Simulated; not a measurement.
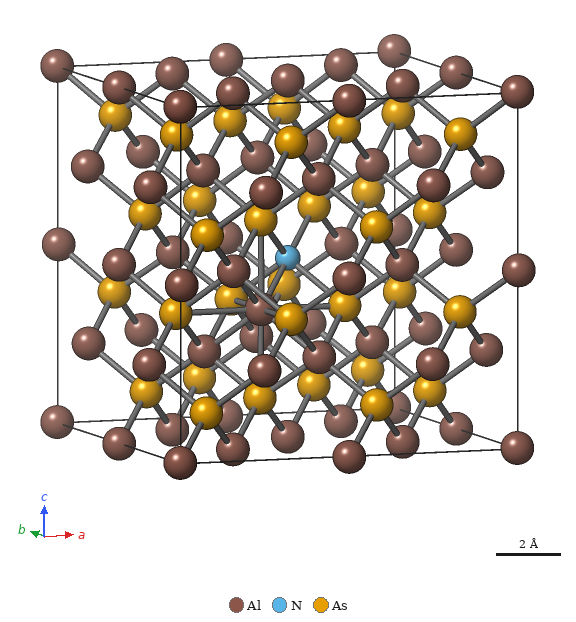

Figure 1. The input geometry (ball-and-stick view of the cell of the calculation, seen slightly off an axis). An atom can appear more than once, as a periodic image.

**Geometry relaxation, with input and output: Al32NAs32 (part 1 of 3)**

Al32NAs32 (defect cell, 65 atoms in the cell), computed with DFT, PBEsol, PAW, plane waves.

Input
```yaml
crystal:
  lattice:
    - [11.348197, 0.000000, 0.000000]
    - [0.000000, 11.348197, 0.000000]
    - [0.000000, 0.000000, 11.348197]
  atoms:
    - { symbol: Al, position: [0.998799, 0.000412, 0.002413] }
    - { symbol: Al, position: [0.002398, 0.998594, 0.501264] }
    - { symbol: Al, position: [0.000281, 0.500937, 0.999035] }
    - { symbol: Al, position: [0.000307, 0.501904, 0.501188] }
    - { symbol: Al, position: [0.499807, 0.998977, 0.998529] }
    - { symbol: Al, position: [0.500916, 0.002232, 0.499127] }
    - { symbol: Al, position: [0.500896, 0.501962, 0.997457] }
    - { symbol: Al, position: [0.246726, 0.251646, 0.001243] }
    - { symbol: Al, position: [0.247253, 0.247322, 0.501749], spin: 0.083 }
    - { symbol: Al, position: [0.247975, 0.747427, 0.999416] }
    - { symbol: Al, position: [0.249734, 0.748524, 0.497320] }
    - { symbol: Al, position: [0.749597, 0.249444, 0.001576] }
    - { symbol: Al, position: [0.748522, 0.249931, 0.498349] }
    - { symbol: Al, position: [0.750474, 0.753484, 0.001612] }
    - { symbol: Al, position: [0.750730, 0.749777, 0.500719] }
    - { symbol: Al, position: [0.248985, 0.001024, 0.250517] }
    - { symbol: Al, position: [0.253470, 0.000594, 0.750493] }
    - { symbol: Al, position: [0.251902, 0.498234, 0.247894], spin: 0.083 }
    - { symbol: Al, position: [0.249614, 0.501808, 0.755524] }
    - { symbol: Al, position: [0.747605, 0.000631, 0.248432] }
    - { symbol: Al, position: [0.750642, 0.001583, 0.750010] }
    - { symbol: Al, position: [0.750293, 0.498427, 0.252624] }
    - { symbol: Al, position: [0.752583, 0.503340, 0.749981] }
    - { symbol: Al, position: [0.997472, 0.248851, 0.249393] }
    - { symbol: Al, position: [0.001114, 0.249081, 0.747951] }
    - { symbol: Al, position: [0.000330, 0.749958, 0.251823] }
    - { symbol: Al, position: [0.996900, 0.747989, 0.749076] }
    - { symbol: Al, position: [0.501803, 0.248134, 0.249853], spin: 0.083 }
    - { symbol: Al, position: [0.500074, 0.248003, 0.750392] }
    - { symbol: Al, position: [0.497781, 0.748783, 0.251219] }
    - { symbol: Al, position: [0.501981, 0.751705, 0.752559] }
    - { symbol: Al, position: [0.374488, 0.370703, 0.375780], spin: 0.083 }
    - { symbol: N, position: [0.500809, 0.501749, 0.499662], spin: 0.083 }
    - { symbol: As, position: [0.122757, 0.127949, 0.122426] }
    - { symbol: As, position: [0.123900, 0.124024, 0.622531] }
    - { symbol: As, position: [0.125722, 0.623500, 0.125811] }
    - { symbol: As, position: [0.122782, 0.626187, 0.625096] }
    - { symbol: As, position: [0.627142, 0.124205, 0.124697] }
    - { symbol: As, position: [0.626511, 0.125286, 0.624299] }
    - { symbol: As, position: [0.623450, 0.625584, 0.124015] }
    - { symbol: As, position: [0.623934, 0.624246, 0.626230], spin: 0.083 }
    - { symbol: As, position: [0.371252, 0.373296, 0.127113], spin: 0.083 }
    - { symbol: As, position: [0.374685, 0.375047, 0.626103], spin: 0.083 }
    - { symbol: As, position: [0.375861, 0.876936, 0.125801] }
    - { symbol: As, position: [0.374712, 0.872487, 0.624146] }
    - { symbol: As, position: [0.875567, 0.374052, 0.126071] }
    - { symbol: As, position: [0.873995, 0.371554, 0.626671] }
    - { symbol: As, position: [0.874607, 0.876993, 0.125944] }
    - { symbol: As, position: [0.874438, 0.871467, 0.627695] }
    - { symbol: As, position: [0.373560, 0.125816, 0.375564], spin: 0.083 }
    - { symbol: As, position: [0.373699, 0.125688, 0.872813] }
    - { symbol: As, position: [0.377732, 0.623718, 0.375446], spin: 0.083 }
    - { symbol: As, position: [0.373426, 0.622011, 0.876758] }
    - { symbol: As, position: [0.873553, 0.123454, 0.375699] }
    - { symbol: As, position: [0.876472, 0.126239, 0.874211] }
    - { symbol: As, position: [0.878073, 0.626275, 0.374145] }
    - { symbol: As, position: [0.873567, 0.624994, 0.876070] }
    - { symbol: As, position: [0.122579, 0.375541, 0.374175], spin: 0.083 }
    - { symbol: As, position: [0.124409, 0.374994, 0.875093] }
    - { symbol: As, position: [0.122008, 0.873951, 0.377308] }
    - { symbol: As, position: [0.125373, 0.875349, 0.873418] }
    - { symbol: As, position: [0.625417, 0.381021, 0.374721], spin: 0.083 }
    - { symbol: As, position: [0.623283, 0.376703, 0.876620] }
    - { symbol: As, position: [0.626760, 0.877385, 0.377127] }
    - { symbol: As, position: [0.625237, 0.870912, 0.873035] }
  symmetry: { detect: false }
kpoints:
  mp_grid: { grid: [1, 1, 1], shift: [0.25, 0.25, 0.25] }
hamiltonian:
  xc: pbesol
magnetization:
  spin_polarized: true
scf:
  occupations: { method: fermi_dirac, width: 0.01 }
relax:
  f_tol: 0.03
  max_steps: 80
  escape_saddle: false
  adjacent_minimum: "off"
output:
  forces: true
  eigenvalues: true
  populations: true
```

Launch command:
```bash
dft run in.yaml --threads 4 --pin off --max-ram 42750MiB --runs-dir r --events-out ev --progress --plain --backend cuda --devices 0, --max-vram 37GiB
```

What the program printed
```
Pseudopotentials: kind: paw
Functional definition: PBEsol
  exchange = pbesol_x
  correlation = pbesol_c
Crystal: 65 atoms, lattice volume = 1461.439 Å³
Basis set: ecut = 420 eV, 28425 PW (Γ), exchange–correlation on 160×160×160 points (8 copies of the dense FFT grid, shifted against one another)
Bands: 356, of which v1, the nominal top of the filled ones, is band 291 counted from 1 (290 counted from 0)
Symmetry: 1 space group operations
k-points: 1
Non-local potential: Al, projectors of the file, l = 0: 2, l = 1: 2, l = 2: 1
Non-local potential: N, projectors of the file, l = 0: 2, l = 1: 2, l = 2: 1
Non-local potential: As, projectors of the file, l = 0: 2, l = 1: 2, l = 2: 3, l = 3: 1
PAW form: soft (Blöchl's): semilocal exchange-correlation on the pseudo side does not see the compensation charge
PAW frozen core: Al, regenerated for the run's functional, and the local potential with it (the file was generated under x = pbe(κ = 0.804, μ = 0.2195149727645171), c = pbe(β = 0.06672455060314922))
PAW frozen core: N, regenerated for the run's functional, and the local potential with it (the file was generated under x = pbe(κ = 0.804, μ = 0.2195149727645171), c = pbe(β = 0.06672455060314922))
PAW frozen core: As, regenerated for the run's functional, and the local potential with it (the file was generated under x = pbe(κ = 0.804, μ = 0.2195149727645171), c = pbe(β = 0.06672455060314922))
PAW one-centre angular grid: Al, 110 points (default); XC on 64 Gauss nodes
PAW one-centre angular grid: N, 110 points (default); XC on 64 Gauss nodes
PAW one-centre angular grid: As, 590 points (default); XC on 64 Gauss nodes
Initial density: superposition of atomic densities (chi_scale 0.1, normalization cell, long waves kept (reshape's long-wave potential 0.39 eV rms))
Starting moments: Σ|m| = 0.996 μB on 12 of 65 sites
Initial wavefunctions: pseudopotential atomic-orbital guess
Functional: x = pbesol(κ = 0.804, μ = 0.12345679012345678), c = pbesol(β = 0.046)
SCF iter   1: F=—  HF=-171214.410550 eV  |F-HF|=—  |Δ(HF+E_count)|=         —  Δρ=2.51e-2 (↑2.51e-2 ↓2.46e-2)  dr2=7.81e1  dr2_m=6.53e-2  M=0.255 μB ∫|m|=0.300 μB  β_m=0.30  ethr=3.10e-3  ⟨swp⟩=6.0  Hψ=2732  notcnv=0  defer=12
preconditioner: auto → Kerker (q_TF=auto, 2.340 Å⁻¹)  [metal: Δε(μ)=0.009 eV  Ē_g=8.570 eV  σ=0.010 eV  W_gap=0.21  n_scr=304 (ndim 8)  ℏωp=15.7 eV  f_vac=0.000  D(μ)=59.80/eV (n_scr^D=484)]
spin=Collinear: Kerker preconditioning applied to the charge; magnetization (m = ρ↑ − ρ↓) channel mixes plain (no charge-response kernel on spin).
SCF iter   2: F=—  HF=-171206.691372 eV  |F-HF|=—  |Δ(HF+E_count)|=    7.72e0  Δρ=1.52e-2 (↑1.52e-2 ↓1.52e-2)  dr2=2.54e1  dr2_m=4.22e-2  M=0.597 μB ∫|m|=0.616 μB  β_m=0.30  ethr=3.10e-3  ⟨swp⟩=4.0  Hψ=1110  notcnv=0  defer=118
preconditioner: auto → Resta (q_TF=auto, 2.340 Å⁻¹)  ε∞=4.4  [insulator: Δε(μ)=0.027 eV  Ē_g=8.484 eV  σ=0.010 eV  W_gap=0.58  n_scr=304 (ndim 8)  ℏωp=15.7 eV  f_vac=0.000  D(μ)=35.03/eV (n_scr^D=250)  ε∞_Penn≈4.4]
spin=Collinear: Resta preconditioning applied to the charge; magnetization (m = ρ↑ − ρ↓) channel mixes plain (no charge-response kernel on spin).
SCF iter   3: F=—  HF=-171202.330018 eV  |F-HF|=—  |Δ(HF+E_count)|=    4.36e0  Δρ=9.16e-3 (↑9.16e-3 ↓8.86e-3)  dr2=7.99e0  dr2_m=5.41e-2  M=0.914 μB ∫|m|=0.941 μB  β_m=0.30  ethr=3.10e-3  ⟨swp⟩=3.0  Hψ=647  notcnv=0  defer=118
SCF iter   4: F=—  HF=-171200.296616 eV  |F-HF|=—  |Δ(HF+E_count)|=    2.03e0  Δρ=3.19e-3 (↑3.14e-3 ↓3.19e-3)  dr2=5.22e-1  dr2_m=3.82e-2  M=0.997 μB ∫|m|=1.024 μB  β_m=0.30  ethr=1.38e-3  ⟨swp⟩=5.0  Hψ=1123  notcnv=0  defer=114
SCF iter   5: F=—  HF=-171200.281435 eV  |F-HF|=—  |Δ(HF+E_count)|=   1.52e-2  Δρ=2.53e-3 (↑2.53e-3 ↓1.77e-3)  dr2=1.71e-1  dr2_m=2.98e-2  M=1.000 μB ∫|m|=1.057 μB  β_m=0.30  ethr=8.99e-5  ⟨swp⟩=3.0  Hψ=787  notcnv=0  defer=114
SCF iter   6: F=—  HF=-171200.309802 eV  |F-HF|=—  |Δ(HF+E_count)|=   2.84e-2  Δρ=1.63e-3 (↑1.63e-3 ↓1.07e-3)  dr2=5.29e-2  dr2_m=1.78e-2  M=1.000 μB ∫|m|=1.073 μB  β_m=0.30  ethr=2.94e-5  ⟨swp⟩=2.5  Hψ=877  notcnv=0  defer=114
SCF iter   7: F=—  HF=-171200.313277 eV  |F-HF|=—  |Δ(HF+E_count)|=   3.47e-3  Δρ=1.02e-3 (↑1.02e-3 ↓8.62e-4)  dr2=8.11e-3  dr2_m=1.01e-2  M=1.000 μB ∫|m|=1.088 μB  β_m=0.30  ethr=9.11e-6  ⟨swp⟩=2.5  Hψ=1202  notcnv=0  defer=114
SCF iter   8: F=—  HF=-171200.321113 eV  |F-HF|=—  |Δ(HF+E_count)|=   7.84e-3  Δρ=7.49e-4 (↑7.49e-4 ↓6.88e-4)  dr2=2.49e-3  dr2_m=6.28e-3  M=1.000 μB ∫|m|=1.101 μB  β_m=0.30  ethr=1.40e-6  ⟨swp⟩=2.5  Hψ=1311  notcnv=0  defer=114
SCF iter   9: F=—  HF=-171200.323331 eV  |F-HF|=—  |Δ(HF+E_count)|=   2.22e-3  Δρ=5.53e-4 (↑5.33e-4 ↓5.53e-4)  dr2=3.28e-4  dr2_m=3.89e-3  M=1.000 μB ∫|m|=1.113 μB  β_m=0.30  ethr=4.29e-7  ⟨swp⟩=2.5  Hψ=1186  notcnv=0  defer=114
Mixer restart at iter 9: flushing history
spin-set hold released at iteration 9 (site moments contracting): the magnetisation degrees of freedom join the quasi-Newton model from the next iteration; the mixer history was flushed
SCF iter  10: F=—  HF=-171200.324923 eV  |F-HF|=—  |Δ(HF+E_count)|=   1.59e-3  Δρ=4.46e-4 (↑4.46e-4 ↓4.24e-4)  dr2=1.46e-4  dr2_m=2.51e-3  M=1.000 μB ∫|m|=1.123 μB  β_m=0.65  ethr=5.64e-8  ⟨swp⟩=2.5  Hψ=1159  notcnv=0  defer=114
SCF iter  11: F=—  HF=-171200.327831 eV  |F-HF|=—  |Δ(HF+E_count)|=   2.91e-3  Δρ=2.24e-4 (↑5.51e-5 ↓2.24e-4)  dr2=2.01e-3  dr2_m=1.13e-4  M=1.000 μB ∫|m|=1.158 μB  β_m=0.55  ethr=2.51e-8  ⟨swp⟩=4.0  Hψ=1462  notcnv=0  defer=114
SCF iter  12: F=—  HF=-171200.327700 eV  |F-HF|=—  |Δ(HF+E_count)|=   1.31e-4  Δρ=1.11e-4 (↑1.11e-4 ↓3.82e-5)  dr2=1.70e-4  dr2_m=6.37e-5  M=1.000 μB ∫|m|=1.165 μB  β_m=0.62  ethr=2.51e-8  ⟨swp⟩=3.5  Hψ=1341  notcnv=0  defer=114
SCF iter  13: F=—  HF=-171200.327738 eV  |F-HF|=—  |Δ(HF+E_count)|=   3.73e-5  Δρ=6.73e-5 (↑6.73e-5 ↓4.08e-5)  dr2=4.74e-5  dr2_m=3.36e-5  M=1.000 μB ∫|m|=1.169 μB  β_m=0.81  ethr=2.51e-8  ⟨swp⟩=2.0  Hψ=1210  notcnv=0  defer=114
SCF iter  14: F=—  HF=-171200.327771 eV  |F-HF|=—  |Δ(HF+E_count)|=   3.29e-5  Δρ=2.12e-5 (↑2.12e-5 ↓7.88e-6)  dr2=4.37e-6  dr2_m=2.44e-6  M=1.000 μB ∫|m|=1.173 μB  β_m=0.89  ethr=3.87e-9  ⟨swp⟩=13.0  Hψ=3685  notcnv=0
SCF iter  15: F=—  HF=-171200.327773 eV  |F-HF|=—  |Δ(HF+E_count)|=   2.50e-6  Δρ=7.85e-6 (↑7.85e-6 ↓2.24e-6)  dr2=1.40e-6  dr2_m=2.71e-7  M=1.000 μB ∫|m|=1.175 μB  β_m=0.84  ethr=7.52e-10  ⟨swp⟩=4.5  Hψ=2254  notcnv=0
SCF iter  16: F=-171200.327773 eV  HF=-171200.327773 eV  |F-HF|=1.18e-7  |Δ(HF+E_count)|=   1.89e-7  Δρ=2.38e-6 (↑2.38e-6 ↓1.03e-6)  dr2=1.50e-7  dr2_m=3.01e-8  M=1.000 μB ∫|m|=1.175 μB  ethr=2.42e-10  ⟨swp⟩=3.5  Hψ=1767  notcnv=0
SCF 1 converged in 16 iterations: F = -171200.327773 eV  dr2 = 1.50e-7
  greatest PAW one-centre occupation: 0.999 electrons in one spin orbital (limit 2), on the As atom at site 40 (counted from 0), in its partial waves of l = 2
relax step   1: F+E_penalty+E_count = -171200.32777278 eV  Δ(F+E_penalty+E_count) = +0.000e0 eV  max|allowed force component| = 1.850e0 eV/Å  Δτ_max = 0.0000 Å  (16 SCF iters, dr2 threshold 2.25e-5 eV, accepted)
Initial density: handed on by an earlier stage of this run
Starting moments: Σ|m| = 0.996 μB on 12 of 65 sites; this step starts from the density that it was given
Initial wavefunctions: those handed on with the density
iter 1 solved again at ethr=1.10e-4 eV; its pass at ethr=3.10e-3 eV (dr2=6.41e-1 eV) is discarded
SCF iter   1: F=—  HF=-171201.947078 eV  |F-HF|=—  |Δ(HF+E_count)|=         —  Δρ=3.45e-3 (↑3.45e-3 ↓3.21e-3)  dr2=6.66e-1  dr2_m=3.52e-2  M=1.000 μB ∫|m|=1.180 μB  β_m=0.30  ethr=1.10e-4  ⟨swp⟩=1.0  Hψ=2188  notcnv=0  defer=114
preconditioner: auto → Resta (q_TF=auto, 2.340 Å⁻¹)  ε∞=4.6  [insulator: Δε(μ)=0.212 eV  Ē_g=8.308 eV  σ=0.010 eV  W_gap=1.00  n_scr=304 (ndim 8)  ℏωp=15.7 eV  f_vac=0.001  D(μ)=0.00/eV (n_scr^D=0)  ε∞_Penn≈4.6]
spin=Collinear: Resta preconditioning applied to the charge; magnetization (m = ρ↑ − ρ↓) channel mixes plain (no charge-response kernel on spin).
relax step   2: F+E_penalty+E_count = -171201.87051736 eV  Δ(F+E_penalty+E_count) = -1.543e0 eV  max|allowed force component| = 1.686e0 eV/Å  Δτ_max = 0.1947 Å  (8 SCF iters, dr2 threshold 1.00e-4 eV, accepted)
preconditioner: auto → Resta (q_TF=auto, 2.340 Å⁻¹)  ε∞=4.6  [insulator: Δε(μ)=0.125 eV  Ē_g=8.248 eV  σ=0.010 eV  W_gap=1.00  n_scr=304 (ndim 8)  ℏωp=15.6 eV  f_vac=0.002  D(μ)=0.38/eV (n_scr^D=0)  ε∞_Penn≈4.6]
spin=Collinear: Resta preconditioning applied to the charge; magnetization (m = ρ↑ − ρ↓) channel mixes plain (no charge-response kernel on spin).
relax step   3: F+E_penalty+E_count = -171202.54767266 eV  Δ(F+E_penalty+E_count) = -6.772e-1 eV  max|allowed force component| = 5.510e-1 eV/Å  Δτ_max = 0.1951 Å  (7 SCF iters, dr2 threshold 1.00e-4 eV, accepted)
preconditioner: auto → Resta (q_TF=auto, 2.340 Å⁻¹)  ε∞=4.6  [insulator: Δε(μ)=0.198 eV  Ē_g=8.250 eV  σ=0.010 eV  W_gap=1.00  n_scr=304 (ndim 8)  ℏωp=15.6 eV  f_vac=0.002  D(μ)=0.01/eV (n_scr^D=0)  ε∞_Penn≈4.6]
spin=Collinear: Resta preconditioning applied to the charge; magnetization (m = ρ↑ − ρ↓) channel mixes plain (no charge-response kernel on spin).
relax step   4: F+E_penalty+E_count = -171202.76205632 eV  Δ(F+E_penalty+E_count) = -2.144e-1 eV  max|allowed force component| = 8.461e-1 eV/Å  Δτ_max = 0.1946 Å  (7 SCF iters, dr2 threshold 3.24e-5 eV, accepted)
preconditioner: auto → Resta (q_TF=auto, 2.340 Å⁻¹)  ε∞=4.6  [insulator: Δε(μ)=0.190 eV  Ē_g=8.246 eV  σ=0.010 eV  W_gap=1.00  n_scr=304 (ndim 8)  ℏωp=15.6 eV  f_vac=0.002  D(μ)=0.02/eV (n_scr^D=0)  ε∞_Penn≈4.6]
spin=Collinear: Resta preconditioning applied to the charge; magnetization (m = ρ↑ − ρ↓) channel mixes plain (no charge-response kernel on spin).
relax step   5: F+E_penalty+E_count = -171202.94396425 eV  Δ(F+E_penalty+E_count) = -1.819e-1 eV  max|allowed force component| = 3.023e-1 eV/Å  Δτ_max = 0.1824 Å  (7 SCF iters, dr2 threshold 7.65e-5 eV, accepted)
preconditioner: auto → Resta (q_TF=auto, 2.340 Å⁻¹)  ε∞=4.6  [insulator: Δε(μ)=0.123 eV  Ē_g=8.248 eV  σ=0.010 eV  W_gap=1.00  n_scr=304 (ndim 8)  ℏωp=15.6 eV  f_vac=0.002  D(μ)=0.43/eV (n_scr^D=0)  ε∞_Penn≈4.6]
spin=Collinear: Resta preconditioning applied to the charge; magnetization (m = ρ↑ − ρ↓) channel mixes plain (no charge-response kernel on spin).
relax step   6: F+E_penalty+E_count = -171203.10619979 eV  Δ(F+E_penalty+E_count) = -1.622e-1 eV  max|allowed force component| = 5.907e-1 eV/Å  Δτ_max = 0.1947 Å  (8 SCF iters, dr2 threshold 1.17e-5 eV, accepted)
preconditioner: auto → Resta (q_TF=auto, 2.340 Å⁻¹)  ε∞=4.6  [insulator: Δε(μ)=0.120 eV  Ē_g=8.253 eV  σ=0.010 eV  W_gap=0.99  n_scr=304 (ndim 8)  ℏωp=15.6 eV  f_vac=0.001  D(μ)=0.50/eV (n_scr^D=0)  ε∞_Penn≈4.6]
spin=Collinear: Resta preconditioning applied to the charge; magnetization (m = ρ↑ − ρ↓) channel mixes plain (no charge-response kernel on spin).
relax step   7: F+E_penalty+E_count = -171203.24805076 eV  Δ(F+E_penalty+E_count) = -1.419e-1 eV  max|allowed force component| = 6.310e-1 eV/Å  Δτ_max = 0.1947 Å  (7 SCF iters, dr2 threshold 4.45e-5 eV, accepted)
preconditioner: auto → Resta (q_TF=auto, 2.340 Å⁻¹)  ε∞=4.6  [insulator: Δε(μ)=0.148 eV  Ē_g=8.250 eV  σ=0.010 eV  W_gap=1.00  n_scr=304 (ndim 8)  ℏωp=15.6 eV  f_vac=0.002  D(μ)=0.12/eV (n_scr^D=0)  ε∞_Penn≈4.6]
spin=Collinear: Resta preconditioning applied to the charge; magnetization (m = ρ↑ − ρ↓) channel mixes plain (no charge-response kernel on spin).
relax step   8: F+E_penalty+E_count = -171203.37280286 eV  Δ(F+E_penalty+E_count) = -1.248e-1 eV  max|allowed force component| = 8.508e-1 eV/Å  Δτ_max = 0.1968 Å  (6 SCF iters, dr2 threshold 1.00e-4 eV, accepted)
preconditioner: auto → Resta (q_TF=auto, 2.340 Å⁻¹)  ε∞=4.6  [insulator: Δε(μ)=0.184 eV  Ē_g=8.252 eV  σ=0.010 eV  W_gap=1.00  n_scr=304 (ndim 8)  ℏωp=15.6 eV  f_vac=0.002  D(μ)=0.02/eV (n_scr^D=0)  ε∞_Penn≈4.6]
spin=Collinear: Resta preconditioning applied to the charge; magnetization (m = ρ↑ − ρ↓) channel mixes plain (no charge-response kernel on spin).
relax step   9: F+E_penalty+E_count = -171203.48020695 eV  Δ(F+E_penalty+E_count) = -1.074e-1 eV  max|allowed force component| = 1.037e0 eV/Å  Δτ_max = 0.1457 Å  (6 SCF iters, dr2 threshold 1.00e-4 eV, accepted)
preconditioner: auto → Resta (q_TF=auto, 2.340 Å⁻¹)  ε∞=4.6  [insulator: Δε(μ)=0.186 eV  Ē_g=8.257 eV  σ=0.010 eV  W_gap=1.00  n_scr=304 (ndim 8)  ℏωp=15.6 eV  f_vac=0.002  D(μ)=0.02/eV (n_scr^D=0)  ε∞_Penn≈4.6]
spin=Collinear: Resta preconditioning applied to the charge; magnetization (m = ρ↑ − ρ↓) channel mixes plain (no charge-response kernel on spin).
relax step  10: F+E_penalty+E_count = -171203.61650086 eV  Δ(F+E_penalty+E_count) = -1.363e-1 eV  max|allowed force component| = 8.462e-1 eV/Å  Δτ_max = 0.2000 Å  (6 SCF iters, dr2 threshold 1.00e-4 eV, accepted)
preconditioner: auto → Resta (q_TF=auto, 2.340 Å⁻¹)  ε∞=4.6  [insulator: Δε(μ)=0.197 eV  Ē_g=8.256 eV  σ=0.010 eV  W_gap=1.00  n_scr=304 (ndim 8)  ℏωp=15.6 eV  f_vac=0.002  D(μ)=0.01/eV (n_scr^D=0)  ε∞_Penn≈4.6]
spin=Collinear: Resta preconditioning applied to the charge; magnetization (m = ρ↑ − ρ↓) channel mixes plain (no charge-response kernel on spin).
relax step  11: F+E_penalty+E_count = -171203.68390073 eV  Δ(F+E_penalty+E_count) = -6.740e-2 eV  max|allowed force component| = 5.819e-1 eV/Å  Δτ_max = 0.1934 Å  (7 SCF iters, dr2 threshold 1.00e-4 eV, accepted)
preconditioner: auto → Resta (q_TF=auto, 2.340 Å⁻¹)  ε∞=4.6  [insulator: Δε(μ)=0.220 eV  Ē_g=8.262 eV  σ=0.010 eV  W_gap=1.00  n_scr=304 (ndim 8)  ℏωp=15.6 eV  f_vac=0.002  D(μ)=0.00/eV (n_scr^D=0)  ε∞_Penn≈4.6]
spin=Collinear: Resta preconditioning applied to the charge; magnetization (m = ρ↑ − ρ↓) channel mixes plain (no charge-response kernel on spin).
```

Run time: the PBEsol relaxation behind this (65 atoms in its input) took 59 s on one NVIDIA H100 GPU, with 4 threads of AMD EPYC 7R13. The host was shared, so the time is rough. The program was a development build.
